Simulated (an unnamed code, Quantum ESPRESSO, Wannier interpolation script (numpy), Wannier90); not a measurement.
# 2H MoBr2 monolayer in the unnamed code and in Quantum ESPRESSO with Wannier90, part 2 of 3

The same cell of 2H MoBr2 monolayer goes through two programs. Which numbers are robust?

unnamed code, and Quantum ESPRESSO with Wannier90; PBE with U = 1 eV on Mo, plane waves, spinors with spin–orbit coupling; Wannier interpolation.

So far. Step 5 (Topological invariants): All planes carry Chern number 0, so the filled bands give no quantised Hall current. But these bands overlap the next ones in energy by 0.32 eV, so the system conducts: the index belongs to the lowest 28 bands, and no quantised response follows. Step 6 (Overlaps and projections): The run wrote the overlaps, projections and energies for the next step.

**7. Interpolation on dense meshes**

Level of this step: Wannier interpolation of PBE+U plane-wave DFT on spinors with spin-orbit coupling, norm-conserving fully relativistic potentials; rigid bands, intrinsic parts; majority spin along the axis (Wannier interpolation script (numpy)).

The Berry curvature peaks sharply where spin–orbit coupling splits states near the Fermi energy, so the sum is repeated on finer meshes, and a temperature smooths the occupation step.

A script picks the subspace from the projections, lowers the spread by a short descent, and takes spin and orbital operators from the orthonormalised projections. Pairs of states closer than 0.02 eV are damped in the spin and orbital sums (the key broadening serves the optics alone). Meshes are rounded to multiples of the Wannier mesh, and the results are averaged over the point group, which imposes its zeros and equalities. The tops of the windows are set anew from the energies on the Wannier mesh. The cell holds 16.6 Å along the normal, vacuum included. Logs give S/cm of that cell; tables and results give the sheet's conductance, and components with a current or field along the normal have no meaning. The axis is that of the majority spin, which the programs print as a positive magnetization.

berry.in

```
seed = w
model = projections
fermi_energy = 1.42368
temperature = 100
threads = 4
electrons = 20
moments = -0.000 -0.000 1.374  -0.000 0.000 0.057  -0.000 -0.000 0.057
meshes = 55 55 1  115 115 1  170 170 1
reduce_mesh = true
outer_window = -16.12 11.05
frozen_window = -16.12 3.39
subspace_iterations = 15
spread_steps = 150
start = atomic
broadening = 0.1
plane = -0.5 -0.5 -0.0  1 0 0  0 1 0
plane_points = 61
node_window = 0.2
node_mesh = 14
tight_binding_limit = true
bands_file = bands.tsv
path = 0 0 0  0.5 0 0  0.33333333 0.33333333 0  0 0 0
check_window = 1.5
```

The run is started by

```bash
python berry.py berry.in
```

What it wrote:

```text
Wannier interpolation of Berry-phase quantities

 bands 58, functions 28, k-points 25 (5 5 1), neighbours 8
 states in the outer window: 46 to 49; frozen: 25 to 27
 subspace: Omega_I = 36.3973 A^2 after 15 iterations; least singular value of the projections 3.31e-01; spread descent 150 steps; share on the trial orbitals 0.9850
 total spread 42.6533 A^2
   n      centre (A)                     spread (A^2)
   1   -0.0001   -0.0455    8.2750     1.4847
   2    0.0000    0.0123    8.2750     1.8349
   3    0.0000   -0.0270    8.2749     2.7204
   4    0.0001    0.0109    8.2750     1.9557
   5    0.0001    0.0017    8.2750     1.4148
   6    0.0000   -0.0025    8.2750     1.5710
[...]
sums are averaged over 12 operations of the point group (6 with time reversal)
 Fermi level of the model for 20 electrons at 100 K: 1.4205 eV (-3 meV from the typed one)

 bands on the path within 1.5 eV of the Fermi level: miss against the run's own, r.m.s. 15.9 meV, largest 52 meV (679 levels)
 model ready after 3 s

 anomalous Hall conductivity at the Fermi level (S/cm)
   mesh            T = 0: yz          zx          xy    |  T: yz          zx          xy       seconds   points summed
   55   55    1          0.0         0.0      -146.3  |         0.0         0.0      -143.6       1.0      3025
  115  115    1          0.0         0.0      -145.1  |         0.0         0.0      -142.7       0.8      2500
  170  170    1          0.0         0.0      -146.4  |         0.0         0.0      -143.4       1.7      5250
 mesh 55 55 1: spin Hall z:xy x:yz y:zx      64.1      -3.9      -2.6; orbital     282.5    -151.3     242.6; Nernst   0.000   0.000   0.205
 mesh 115 115 1: spin Hall z:xy x:yz y:zx      62.8      -3.9      -2.6; orbital     281.4    -151.2     242.0; Nernst   0.000   0.000   0.206
 mesh 170 170 1: spin Hall z:xy x:yz y:zx      63.2      -3.9      -2.6; orbital     281.9    -151.2     242.6; Nernst   0.000   0.000   0.204
 without the off-diagonal position elements, mesh 115 115 1, at T:         0.0         0.0      -138.2
 largest part removed by the averaging on the shifted mesh 55 55 1 (noise of model and mesh): ahc 0, shc 0, ohc 7

 at the Fermi level, T = 100 K: states below 20.000, density of states 1.524 /eV a cell
 anomalous Nernst conductivity yz zx xy (A/(m K)):     0.000     0.000     0.204
 plasma energies xx yy zz (eV):    1.034    1.034    0.000
 spin moment of the model (muB):    0.000    0.000    1.996
 orbital moment about the atoms (muB):   0.0000   0.0000  -0.1065
 spin Hall conductivity ((hbar/e) S/cm); rows current, columns field
   x         0.0        0.0        0.0
             0.0        0.0       -3.9
             0.0        2.6        0.0
   y         0.0        0.0        3.9
             0.0        0.0        0.0
            -2.6        0.0        0.0
   z         0.0       63.2        0.0
           -63.2        0.0        0.0
             0.0        0.0        0.0
 orbital (atom-centred) Hall conductivity ((hbar/e) S/cm); rows current, columns field
   x         0.0        0.0        0.0
             0.0        0.0     -151.2
             0.0     -242.6        0.0
   y         0.0        0.0      151.2
             0.0        0.0        0.0
           242.6        0.0        0.0
   z         0.0      281.9        0.0
          -281.9        0.0        0.0
             0.0        0.0        0.0
[...]
curvature map on 61 x 61 points: largest |Omega| x y z (A^2)        0.2        0.3       36.7

 touching points of neighbouring bands within 0.2 eV: 0 found (0 s; the search isn't exhaustive)
    k (fractional)              lower band  E-EF (eV)  Chern number

 done after 9 s
```

The job ended after 9.5 s (4 threads of Arm Neoverse V2, shared host; peak memory 0.15 GiB).

The model follows the run's bands within 1.5 eV of the Fermi energy to 16 meV r.m.s. and 52 meV at worst, inside the 50 and 400 meV that were set as limits.

On the meshes from coarse to fine the Hall conductance at 100 K reads -0.614, -0.610 and -0.613 e²/h. The last step changes it by under 1 %, so at the Fermi energy the sum has settled for this model.

On the meshes from coarse to fine the spin Hall component z:xy at 100 K reads 0.274, 0.268 and 0.270 (hbar/e) e²/h. The last step changes it by under 1 %, so at the Fermi energy the sum has settled for this model.

T = 100 K, mesh [170, 170, 1]. Table of anomalous Hall conductivity, xy by shift of the Fermi energy, zero at the neutral filling:

```
shift of the Fermi energy (eV)  anomalous Hall conductivity, xy (e²/h)
                          -1.4                                  -0.003
                          -1.2                                  -0.003
                          -1.0                                  -0.009
                          -0.8                                  -0.039
                          -0.6                                   -1.81
                          -0.4                                   -1.04
                          -0.2                                  -0.167
                           0.0                                  -0.613
                           0.2                                  -0.606
                           0.4                                  -0.317
                           0.6                                  -0.349
                           0.8                                   -1.38
                           1.0                                  -0.536
                           1.2                                   0.515
                           1.4                                  0.0530
```

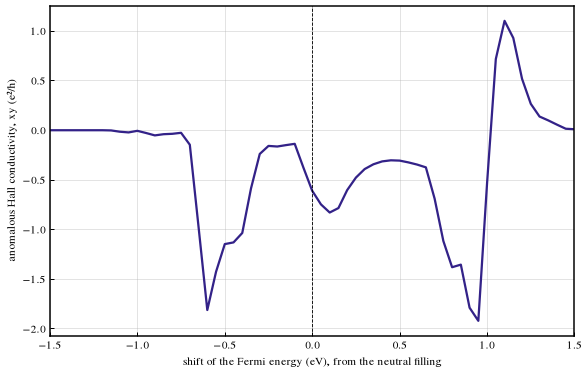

Anomalous Hall conductivity, xy against shift of the Fermi energy.

T = 100 K, mesh [170, 170, 1]. Table of spin Hall conductivity, z:xy by shift of the Fermi energy, zero at the neutral filling:

```
shift of the Fermi energy (eV)  spin Hall conductivity, z:xy ((hbar/e) e²/h)
                          -1.4                                         0.009
                          -1.2                                         0.009
                          -1.0                                        -0.034
                          -0.8                                        -0.045
                          -0.6                                         0.773
                          -0.4                                         0.376
                          -0.2                                        -0.082
                           0.0                                         0.270
                           0.2                                         0.277
                           0.4                                          0.14
                           0.6                                         0.143
                           0.8                                         0.602
                           1.0                                         0.317
                           1.2                                       -0.0440
                           1.4                                        0.0210
```

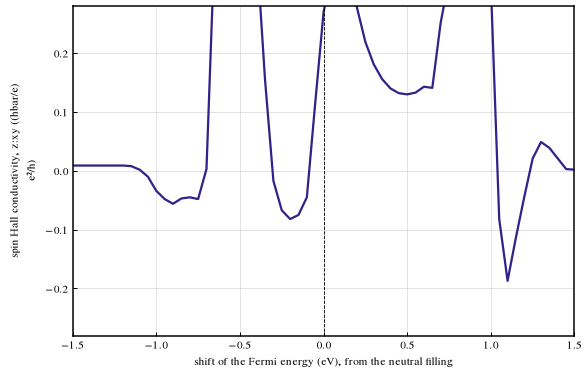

Spin Hall conductivity, z:xy, plotted against shift of the Fermi energy. Below 1 eV the curve runs off the scale.

**8. Self-consistent run, Quantum ESPRESSO**

The second program starts from the same cell and the same pattern of moments (typed as fractions of the valence charge, somewhat larger).

Starting order: parallel moments, majority spin along (0.00, 0.00, 1.00).

scf.in

```
&control
  calculation = 'scf', prefix = 'w', outdir = './tmp', pseudo_dir = './pseudo'
/
&system
  ibrav = 0, nat = 3, ntyp = 2
  ecutwfc = 68
  occupations = 'smearing', smearing = 'fd', degauss = 0.003675
  nbnd = 39
  noncolin = .true., lspinorb = .true.
  starting_magnetization(1) = 0.214, angle1(1) = 0.0000, angle2(1) = 0.0000
/
&electrons
  conv_thr = 1e-09, mixing_beta = 0.4, mixing_mode = 'local-TF', electron_maxstep = 100
/
CELL_PARAMETERS angstrom
 3.55631207 0.00000000 0.00000000
 -1.77815604 3.07985660 0.00000000
 0.00000000 0.00000000 16.55000000
ATOMIC_SPECIES
 Mo 1.0 Mo.upf
 Br 1.0 Br.upf
ATOMIC_POSITIONS crystal
 Mo 0.00000000 -0.00000000 0.50000000
 Br 0.33333333 0.66666667 0.60408192
 Br 0.33333333 0.66666667 0.39591808
K_POINTS automatic
 9 9 1 0 0 0
HUBBARD ortho-atomic
 U Mo-4d 1.0
```

The run is started by

```bash
OMP_NUM_THREADS=1 mpirun -n 4 pw.x -nk 4 -in scf.in > scf.out
```

What it wrote:

```text
[excerpt: banner, timings and solver notes left out]
Program PWSCF v.7.5 starts
     bravais-lattice index     =            0
     lattice parameter (alat)  =       6.7205  a.u.
     unit-cell volume          =    1223.2774 (a.u.)^3
     number of atoms/cell      =            3
     number of atomic types    =            2
     number of electrons       =        28.00
     number of Kohn-Sham states=           39
[...]
Note: The following floating-point exceptions are signalling: IEEE_UNDERFLOW_FLAG
Note: The following floating-point exceptions are signalling: IEEE_UNDERFLOW_FLAG
Note: The following floating-point exceptions are signalling: IEEE_UNDERFLOW_FLAG
Note: The following floating-point exceptions are signalling: IEEE_UNDERFLOW_FLAG
Note: The following floating-point exceptions are signalling: IEEE_UNDERFLOW_FLAG
Note: The following floating-point exceptions are signalling: IEEE_UNDERFLOW_FLAG
[key lines of the parts left out:]
total magnetization       =     0.00     0.00     2.00 Bohr mag/cell
!    total energy              =    -203.39865564 Ry
the Fermi energy is     1.4342 ev
convergence has been achieved in  15 iterations
```

Read from the output:

```
Fermi energy           : 1.434 eV
magnetization          : 0, 0, 2 μB
absolute magnetization : 2.04 μB
```

The run ends ferromagnetic, in the typed pattern.

**9. Non-self-consistent run**

This interface needs every point of a uniform mesh, without symmetry, and many empty states for the outer window.

nscf.in

```
&control
  calculation = 'nscf', prefix = 'w', outdir = './tmp', pseudo_dir = './pseudo', verbosity = 'low'
/
&system
  ibrav = 0, nat = 3, ntyp = 2
  ecutwfc = 68
  occupations = 'smearing', smearing = 'fd', degauss = 0.003675
  nbnd = 102
  noncolin = .true., lspinorb = .true.
  starting_magnetization(1) = 0.214, angle1(1) = 0.0000, angle2(1) = 0.0000
  nosym = .true., noinv = .true.
/
&electrons
  conv_thr = 1e-09, mixing_beta = 0.4, mixing_mode = 'local-TF', electron_maxstep = 100, diago_full_acc = .true.
/
CELL_PARAMETERS angstrom
 3.55631207 0.00000000 0.00000000
 -1.77815604 3.07985660 0.00000000
 0.00000000 0.00000000 16.55000000
ATOMIC_SPECIES
 Mo 1.0 Mo.upf
 Br 1.0 Br.upf
ATOMIC_POSITIONS crystal
 Mo 0.00000000 -0.00000000 0.50000000
 Br 0.33333333 0.66666667 0.60408192
 Br 0.33333333 0.66666667 0.39591808
K_POINTS crystal
25
 0.0000000000 0.0000000000 0.0000000000 0.04000000
 0.0000000000 0.2000000000 0.0000000000 0.04000000
 0.0000000000 0.4000000000 0.0000000000 0.04000000
 ... (the rest of the uniform mesh)
HUBBARD ortho-atomic
 U Mo-4d 1.0
```

The run is started by

```bash
OMP_NUM_THREADS=1 mpirun -n 4 pw.x -nk 4 -in nscf.in > nscf.out
```

What it wrote:

```text
[excerpt: banner, timings and solver notes left out]
[banner, memory and clock lines left out]
     bravais-lattice index     =            0
     lattice parameter (alat)  =       6.7205  a.u.
     unit-cell volume          =    1223.2774 (a.u.)^3
     number of atoms/cell      =            3
     number of atomic types    =            2
     number of electrons       =        28.00
     number of Kohn-Sham states=          102
     kinetic-energy cutoff     =      68.0000  Ry
     charge density cutoff     =     272.0000  Ry
[...]
Hubbard U routines
Note: The following floating-point exceptions are signalling: IEEE_UNDERFLOW_FLAG
Note: The following floating-point exceptions are signalling: IEEE_UNDERFLOW_FLAG
Note: The following floating-point exceptions are signalling: IEEE_UNDERFLOW_FLAG
Note: The following floating-point exceptions are signalling: IEEE_UNDERFLOW_FLAG
Note: The following floating-point exceptions are signalling: IEEE_UNDERFLOW_FLAG
Note: The following floating-point exceptions are signalling: IEEE_UNDERFLOW_FLAG
Note: The following floating-point exceptions are signalling: IEEE_UNDERFLOW_FLAG
[key lines of the parts left out:]
the Fermi energy is     1.4591 ev
```

**10. The interface to Wannier90**

Overlaps between neighbouring points give spreads and the position operator; the spin matrices serve the spin current.

pw2wan.in

```
&inputpp
  outdir = './tmp', prefix = 'w', seedname = 'w'
  write_mmn = .true., write_amn = .true., write_spn = .true., spn_formatted = .true.
/
```

The run is started by

```bash
OMP_NUM_THREADS=1 mpirun -n 4 pw2wannier90.x -in pw2wan.in > pw2wannier90.out
```

What it wrote:

```text
[excerpt: banner, timings and solver notes left out]
[banner, memory and clock lines left out]
     Reading nscf_save data
     ./tmp/w.save/
     IMPORTANT: XC functional enforced from input :
     Exchange-correlation= PBE
                           (   1   4   3   4   0   0   0)
     Any further DFT definition will be discarded
     Please, verify this is what you really want
     Reading collected, re-writing distributed wavefunctions
      Spin CASE ( non-collinear )
  Wannier mode is: standalone
  -----------------
  *** Reading nnkp
  -----------------
[...]
0.000000    0.000000    2.326849  2  1  1    1.000000
[... cut ...]
  *** Compute  A projections
  Number of local k points =       25
  AMN calculated
  ---------------
  *** Compute  M
  ---------------
  Number of local k points =       25
  MMN calculated
  ------------------
  *** Compute  Spin
  ------------------
  Number of local k points =       25
  SPIN calculated
  *** Orbital terms are not computed
  *** SHC terms are not computed
  ----------------
  *** Write bands
  ----------------
  *** Plot info is not printed
  *** Parity info is not printed
  ------------
  *** Stop pp
  ------------
     Internal routines:
     Internal routines:
```

**11. Wannier90**

The subspace is chosen for smoothness across the zone with the frozen states kept; with no localisation steps the functions are the projections of the trial orbitals on that subspace.

w.win

```
num_wann = 28
num_bands = 94
exclude_bands = 1-8
dis_win_max = 20.23
dis_froz_max = 3.39
dis_num_iter = 40
dis_conv_tol = 1e-7
dis_mix_ratio = 0.8
num_iter = 0
conv_tol = 1e-6
conv_window = 4
num_print_cycles = 50
guiding_centres = true
spinors = true
spn_formatted = true
write_u_matrices = true
begin projections
f=0.000000,-0.000000,0.500000:s;d
f=0.333333,0.666667,0.604082:s;p
f=0.333333,0.666667,0.395918:s;p
end projections
begin unit_cell_cart
ang
 3.55631207 0.00000000 0.00000000
 -1.77815604 3.07985660 0.00000000
 0.00000000 0.00000000 16.55000000
end unit_cell_cart
begin atoms_frac
Mo 0.00000000 -0.00000000 0.50000000
Br 0.33333333 0.66666667 0.60408192
Br 0.33333333 0.66666667 0.39591808
end atoms_frac
mp_grid = 5 5 1
begin kpoints
 0.0000000000 0.0000000000 0.0000000000
 0.0000000000 0.2000000000 0.0000000000
 0.0000000000 0.4000000000 0.0000000000
 ... (the rest of the uniform mesh)
end kpoints
```

The run is started by

```bash
OMP_NUM_THREADS=1 mpirun -n 4 wannier90.x w > wannier90.out
```

What it wrote:

```text
[excerpt: banners, tables of k-points and intermediate centres left out]
                                    SYSTEM
                                    ------
                              Lattice Vectors (Ang)
                    a_1     3.556312   0.000000   0.000000
                    a_2    -1.778156   3.079857   0.000000
                    a_3     0.000000   0.000000  16.550000
                   Unit Cell Volume:     181.27101  (Ang^3)
                        Reciprocal-Space Vectors (Ang^-1)
                    b_1     1.766770   1.020045  -0.000000
[...]
 All done: wannier90 exiting
```

Wannier90's subspace iteration was stopped at its cap, which is common practice; the check of the interpolation is the first test of the model.

Read from the output:

| Item | Value |
| --- | --- |
| gauge-invariant spread | 34.51 Å² |
| diagonal spread | 0.05233 Å² |
| off-diagonal spread | 9.126 Å² |
| total spread | 43.69 Å² |

Interpolated by postw90 (geninterp) along a path through the zone, the model misses the run's bands near the Fermi energy by 18 meV r.m.s. (91 meV at most).

[end of part 2 of 3]

[Logs and program files are shortened in this print: banners, set-up blocks, solver, clock and traceback lines can be left out without a mark of their own.]

[Logs are printed without paths, hosts, clocks, repeated set-up lines and the standing remarks that a program may print on its own settings, such as how far it seeks lower states.]

[Hosts, paths, dates, database ids (printed as entryN), source tags and the programs' standing remarks are cut or masked in the printed files.]

[Where a cell is said to come from a database of computed structures, the database is the Materials Project.]

[Lattice constants of own cells that a recipe calls measured were typed without a cited source.]
